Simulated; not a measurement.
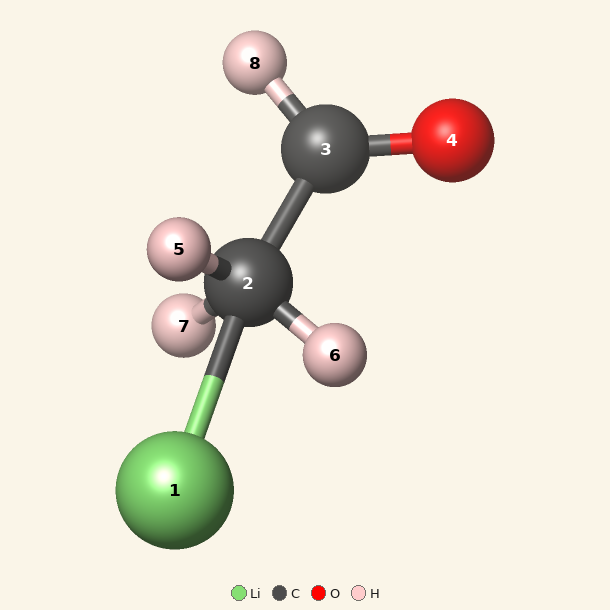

Atoms carry their numbers in the input. State: charge +1, singlet. The geometry was computed by an optimisation with PBE0-D4/def2-TZVP.

Estimate the angles Li1–C2–C3, Li1–C2–H6, Li1–C2–H5, C3–C2–H6, C3–C2–H5, H5–C2–H7, H5–C2–H6, C2–C3–O4, C2–C3–H8, O4–C3–H8.

| angle | degrees |
| --- | --- |
| Li1–C2–C3 | 170.0 |
| Li1–C2–H6 | 65.4 |
| Li1–C2–H5 | 77.6 |
| C3–C2–H6 | 104.6 |
| C3–C2–H5 | 107.7 |
| H5–C2–H7 | 110.2 |
| H5–C2–H6 | 113.1 |
| C2–C3–O4 | 121.7 |
| C2–C3–H8 | 115.0 |
| O4–C3–H8 | 123.3 |

Cost: the PBE0-D4/def2-TZVP relaxation behind this (8 atoms in its input) took 15 s (wall time) on 2 threads (processor not recorded). The program was a development build.
